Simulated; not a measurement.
# Simulated STM of V(100)-c(2x2)-Na, hollow site, part 3 of 3

Aim: Tersoff-Hamann images and vacuum spectra of V(100)-c(2x2)-Na, hollow site.

Plane-wave DFT, PBE, built-in PAW (the session's first sound run).

So far, work function, upper face (eV): step 2 (relaxing the slab) 2.29; step 3 (images and spectra) 2.28.

**4. The same run with other settings**

Level of this step: plane-wave DFT, PBE, built-in PAW; Tersoff-Hamann images.

A run with a changed input: it repeats the earlier run that gave the images with kpoints.mp_grid.grid from [14, 14, 1] to [4, 4, 1]; its output block differs too.

Contents of input.yaml:

```yaml
crystal:
  lattice:
    - [4.2709249584, 0.0, 0.0]
    - [0.0, 4.2709249584, 0.0]
    - [0.0, 0.0, 25.4941686984]
  atoms:
    - { symbol: V, position: [0.0, 0.0, 0.3334095769] }
    - { symbol: V, position: [0.5, 0.5, 0.3334095769] }
    - { symbol: V, position: [0.0, 0.5, 0.3926388077] }
    - { symbol: V, position: [0.5, 0.0, 0.3926388077] }
    - { symbol: V, position: [0.0, 0.0, 0.4499213821] }
    - { symbol: V, position: [0.5, 0.5, 0.4499213821] }
    - { symbol: V, position: [0.0, 0.5, 0.5096596704] }
    - { symbol: V, position: [0.5, 0.0, 0.5100969323] }
    - { symbol: V, position: [0.0, 0.0, 0.5598712488] }
    - { symbol: V, position: [0.5, 0.5, 0.5598712488] }
    - { symbol: Na, position: [0.5, 0.0, 0.6591277303] }
kpoints:
  mp_grid: { grid: [4, 4, 1] }
hamiltonian:
  xc: pbe
scf:
  occupations: { method: fermi_dirac, width: 0.05 }
  convergence: { dr2_threshold: 1.0e-09 }
  n_extra_bands: 23
efield:
  axis: 3
  dipole_correction: true
  ramp_position: 0.97
  ramp_width: 0.06
output:
  band_densities: [{ e_range: [-0.5, 0] }, { e_range: [0, 0.5] }]
  write_potential: true
  write_density: true
  volumetric_format: npy
```

On the command line:

```sh
$ dft run input.yaml --threads 4 --pin off --max-ram 6144MiB --backend cpu --events-out ev --progress --plain --runs-dir out
```

Numbers of over 12 decimals in the logs are rounded to 6 here.

The program printed:

```text
[...]
Crystal: 11 atoms, lattice volume = 465.034 Å³
Basis set: ecut = 420 eV, 9029 PW (Γ)
Bands: 93, of which v1, the nominal top of the filled ones, is band 70 counted from 1 (69 counted from 0)
Symmetry: 8 space group operations
[...]
k-points: 6 of 16
[...]
SCF iter   1: F=—  HF=-30605.242614 eV  |F-HF|=—  |Δ(HF+E_count)|=         —  Δρ=1.49e-2  dr2=7.24e0  ethr=1.77e-3  p=0.210 e·Å  D=8.17e-2 V/Å  ΔV_dip=-2.08 eV  dr2_dipole=2.49e0  V_vac-E_F(+/−)=1.78/3.86 eV  ⟨swp⟩=8.2  Hψ=2292  notcnv=0  defer=13
[...]
SCF iter  13: F=-30605.148976 eV  HF=-30605.148976 eV  |F-HF|=8.00e-11  |Δ(HF+E_count)|=   1.98e-9  Δρ=2.52e-7  dr2=5.03e-10  ethr=1.00e-12  p=0.169 e·Å  D=6.57e-2 V/Å  ΔV_dip=-1.67 eV  dr2_dipole=7.74e-11  V_vac-E_F(+/−)=2.18/3.85 eV  ⟨swp⟩=12.0  Hψ=2045  notcnv=0
SCF 1 converged in 13 iterations: F = -30605.148976 eV  dr2 = 5.03e-10
[...]
SCF converged after 13 iterations
Free energy (F): -30605.148976 eV
[...]
Internal energy: -30605.001944 eV  (E = F + TS)
E sigma→0 (E₀):  -30605.075460 eV
Entropy (-TS):   -0.147031 eV (-13.366 meV/atom)
Fermi energy:    3.192660 eV
Dipole field:    D = 0.065685 V/Å  (p = 0.168806 e·Å, saw-weighted, corrected)
Work function:   Φ+ = 2.1769 eV   Φ− = 3.8515 eV
[...]
--- Band table (eV; the first three rows and the last of 6) ---
  k-point 0: bands = [... 66 lower, 3.1870, 3.3501, 3.4222, 3.4222, 3.5698, 3.5698, 3.7965, 3.7965, ... 19 higher]
  k-point 1: bands = [... 66 lower, 2.7702, 2.9036, 3.0035, 3.1957, 3.4465, 3.4941, 3.6257, 3.7075, ... 19 higher]
  k-point 2: bands = [... 66 lower, 2.5227, 2.5373, 2.6865, 2.6887, 3.2911, 3.3358, 3.4521, 3.4533, ... 19 higher]
  k-point 5: bands = [... 66 lower, 2.8433, 2.8433, 2.8893, 2.8893, 3.5365, 3.5981, 3.7933, 3.7933, ... 19 higher]
--- Band densities, each state counted as filled ---
  window                                       electrons  max residual (eV)  cut levels
  e_range: [-0.5, 0]                            6.250000             4.6e-6           0
  e_range: [0, 0.5]                             8.875000             1.6e-5           0
```

Wall time 7.1 s (4 threads of Intel Xeon Platinum 8559C (Emerald Rapids), shared host); peak memory 1.2 GiB; 23 s of CPU time.

```
                                      quantity  this run  earlier run  difference
                work function, upper face (eV)     2.177        2.280       -0.10
                work function, lower face (eV)     3.852        3.867      -0.016
                 dipole along the normal (e·Å)    0.1688       0.1600      0.0088
                decay constant at -0.5 V (Å⁻¹)    0.7852       0.8096      -0.024
corrugation at -0.5 V, setpoint from 3.5 Å (Å)    0.2050       0.2053     -2.3e-4
                decay constant at +0.5 V (Å⁻¹)    0.7759       0.7371       0.039
corrugation at +0.5 V, setpoint from 3.5 Å (Å)    0.2274       0.2503      -0.023
```

What moves beyond 0.01 in its unit (for the dipole 0.5 % and 5e-5 e·Å, for corrugations under 0.1 Å a tenth of their size): dipole along the normal (+0.00882 e·Å), work function, upper face (-0.103 eV), decay constant at +0.5 V (+0.0388 Å⁻¹), decay constant at -0.5 V (-0.0244 Å⁻¹) and corrugation at +0.5 V, setpoint from 3.5 Å (-0.0229 Å), among others.

The change shows in the results, which are not taken further.

**5. Varying the input: crystal.symmetry = {"detect": false}**

Another changed input: it repeats the earlier run that gave the images with crystal.symmetry to detect: false; its output block differs too.

Changes to input.yaml since step 4:

```diff
@@ -17,4 +17,5 @@
     - { symbol: Na, position: [0.5, 0.0, 0.6591277303] }
+  symmetry: { detect: false }
 kpoints:
-  mp_grid: { grid: [4, 4, 1] }
+  mp_grid: { grid: [14, 14, 1] }
 hamiltonian:
```

The program printed:

```text
[...]
Crystal: 11 atoms, lattice volume = 465.034 Å³
Basis set: ecut = 420 eV, 9029 PW (Γ)
Bands: 93, of which v1, the nominal top of the filled ones, is band 70 counted from 1 (69 counted from 0)
Symmetry: 1 space group operations
k-points: 100 of 196 (time reversal used)
[...]
SCF iter   1: F=—  HF=-30605.334855 eV  |F-HF|=—  |Δ(HF+E_count)|=         —  Δρ=1.44e-2  dr2=6.81e0  ethr=1.77e-3  p=0.210 e·Å  D=8.17e-2 V/Å  ΔV_dip=-2.08 eV  dr2_dipole=2.36e0  V_vac-E_F(+/−)=1.81/3.89 eV  ⟨swp⟩=8.3  Hψ=37946  notcnv=0  defer=125
[...]
SCF iter  12: F=-30605.225904 eV  HF=-30605.225904 eV  |F-HF|=7.24e-10  |Δ(HF+E_count)|=   7.24e-9  Δρ=2.00e-7  dr2=3.15e-10  ethr=1.00e-12  p=0.160 e·Å  D=6.23e-2 V/Å  ΔV_dip=-1.59 eV  dr2_dipole=4.01e-11  V_vac-E_F(+/−)=2.28/3.87 eV  ⟨swp⟩=13.4  Hψ=29635  notcnv=0
SCF 1 converged in 12 iterations: F = -30605.225904 eV  dr2 = 3.15e-10
[...]
SCF converged after 12 iterations
Free energy (F): -30605.225904 eV
[...]
Internal energy: -30605.112727 eV  (E = F + TS)
E sigma→0 (E₀):  -30605.169315 eV
Entropy (-TS):   -0.113177 eV (-10.289 meV/atom)
Fermi energy:    3.146640 eV
Dipole field:    D = 0.062253 V/Å  (p = 0.159987 e·Å, saw-weighted, corrected)
Work function:   Φ+ = 2.2800 eV   Φ− = 3.8671 eV
[...]
--- Band table (eV; the first three rows and the last of 100) ---
  k-point 0: bands = [... 66 lower, 3.1538, 3.3209, 3.3819, 3.3819, 3.5409, 3.5409, 3.7710, 3.7710, ... 19 higher]
  k-point 1: bands = [... 66 lower, 3.1319, 3.2144, 3.3577, 3.4317, 3.4805, 3.4987, 3.6836, 3.7184, ... 19 higher]
  k-point 2: bands = [... 66 lower, 3.0164, 3.0723, 3.2402, 3.3413, 3.4473, 3.5153, 3.6685, 3.6743, ... 19 higher]
  k-point 99: bands = [... 66 lower, 2.8125, 2.8125, 2.8550, 2.8550, 3.4995, 3.5673, 3.7587, 3.7587, ... 19 higher]
--- Band densities, each state counted as filled ---
  window                                       electrons  max residual (eV)  cut levels
  e_range: [-0.5, 0]                            7.765306             5.0e-6           0
  e_range: [0, 0.5]                             8.367347             9.8e-5           0
```

Elapsed: 95 s, on 4 threads; peak memory 4.3 GiB.

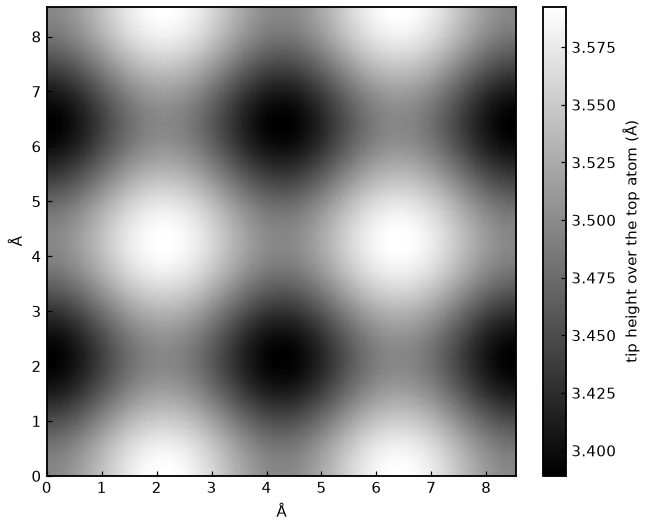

Tip height over the top atom over a1 and a2. Constant current at the density 1.297e-04 e/Å^3, sample bias -0.5 V. The cell is repeated, with its origin at the lower left corner.

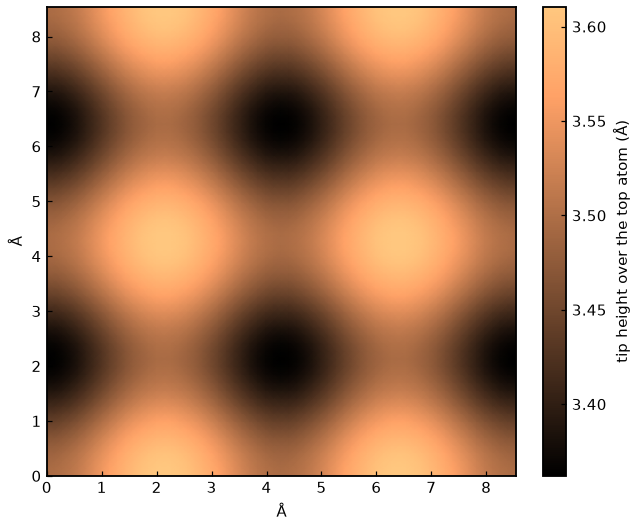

Tip height over the top atom over a1 and a2. Constant current at the density 1.782e-04 e/Å^3, sample bias +0.5 V. The cell is repeated, with its origin at the lower left corner.

```
                                      quantity  this run  earlier run  difference
                work function, upper face (eV)     2.280        2.280     -1.4e-8
                work function, lower face (eV)     3.867        3.867     -1.9e-6
                 dipole along the normal (e·Å)    0.1600       0.1600     -1.9e-7
                decay constant at -0.5 V (Å⁻¹)    0.8096       0.8096     -1.5e-7
corrugation at -0.5 V, setpoint from 3.5 Å (Å)    0.2053       0.2053      6.9e-8
                decay constant at +0.5 V (Å⁻¹)    0.7371       0.7371      2.4e-6
corrugation at +0.5 V, setpoint from 3.5 Å (Å)    0.2503       0.2503     -4.8e-7
```

Nothing in the table moves by 0.01 in its unit (for the dipole 0.5 % and 5e-5 e·Å).

**6. Outcome**

| Item | Value |
| --- | --- |
| work function | 2.28 eV |
| filled states, sample bias -0.1 V, setpoint the mean density at 3.5 Å | corrugation 0.24 Å, highest over Na |
| filled states, sample bias -0.5 V, setpoint the mean density at 3.5 Å | corrugation 0.21 Å, highest over Na |
| filled states, sample bias -1 V, setpoint the mean density at 3.5 Å | corrugation 0.20 Å, highest over Na |
| empty states, sample bias +0.1 V, setpoint the mean density at 3.5 Å | corrugation 0.23 Å, highest over Na |
| empty states, sample bias +0.5 V, setpoint the mean density at 3.5 Å | corrugation 0.25 Å, highest over Na |
| empty states, sample bias +1 V, setpoint the mean density at 3.5 Å | corrugation 0.25 Å, highest over Na |

The bright spots lie over Na in the filled states and over Na in the empty states, with corrugations from 0.20 to 0.25 Å. Between 3 and 5 Å the density falls as exp(−2κz) with κ from 0.55 to 0.83 Å⁻¹, so the current drops by a factor of 3.0 to 5.2 per ångström. Windows of 0.1 eV or less hold few states of the mesh, so their images are sensitive to sampling. The Tersoff-Hamann model takes an s-wave tip and leaves out forces between tip and sample. The in-plane cell was held at the value typed in, not relaxed. The main runs have no spin polarisation; a magnetic state could lie lower and would change these results.

[Logs are printed without paths, hosts, clocks, repeated set-up lines and the standing remarks that a program may print on its own settings, such as how far it seeks lower states.]

[Hosts, paths, dates, database ids (printed as entryN), source tags and the programs' standing remarks are cut or masked in the printed files.]
